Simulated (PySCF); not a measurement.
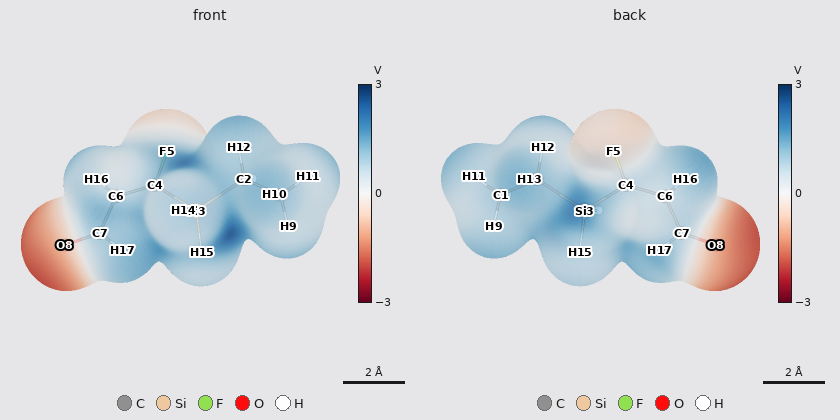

C5H9FOSi (SMILES CC[SiH2]/C(F)=C\C=O). The electrostatic potential painted on the density surface at 0.004 e/bohr³, seen from the front and from behind; the colour scale runs from red (negative) to blue (positive).

Geometry: GFN2-xTB.

Theory: wB97X-D/def2-SVPD, SCF density, gas phase (PySCF 2.14.0).

```xyz
17

C    -2.8648   -0.3550    0.7774
C    -1.6957    0.5319    0.3603
Si   -0.0930   -0.4430    0.0696
C     1.2135    0.8420   -0.4771
F     0.7274    2.0940   -0.5999
C     2.5100    0.6650   -0.7483
C     3.1427   -0.6367   -0.6504
O     4.3025   -0.8666   -0.8785
H    -2.6342   -0.8901    1.6955
H    -3.0859   -1.0895    0.0070
H    -3.7591    0.2416    0.9472
H    -1.9691    1.0787   -0.5455
H    -1.5333    1.2881    1.1323
H    -0.2321   -1.4216   -1.0133
H     0.3817   -1.0804    1.3013
H     3.1363    1.4944   -1.0524
H     2.4463   -1.4407   -0.3350
```

Describe the electrostatic potential map.

Answer. The most negative region (about −1.9 V) lies over O8, the most positive (about +2.3 V) over Si3. O8 is a likely acceptor of a hydrogen bond.

What dipole moment does the calculation give?

Answer. Its dipole moment is 4.12 D.

Run time: the TDDFT wB97X-D/def2-SVPD run behind this (17 atoms in its input) needed 2.1 min (wall time) on one thread of Arm Neoverse N1, with a peak memory of 1.1 GiB. The host was shared with other jobs, which can slow a run.
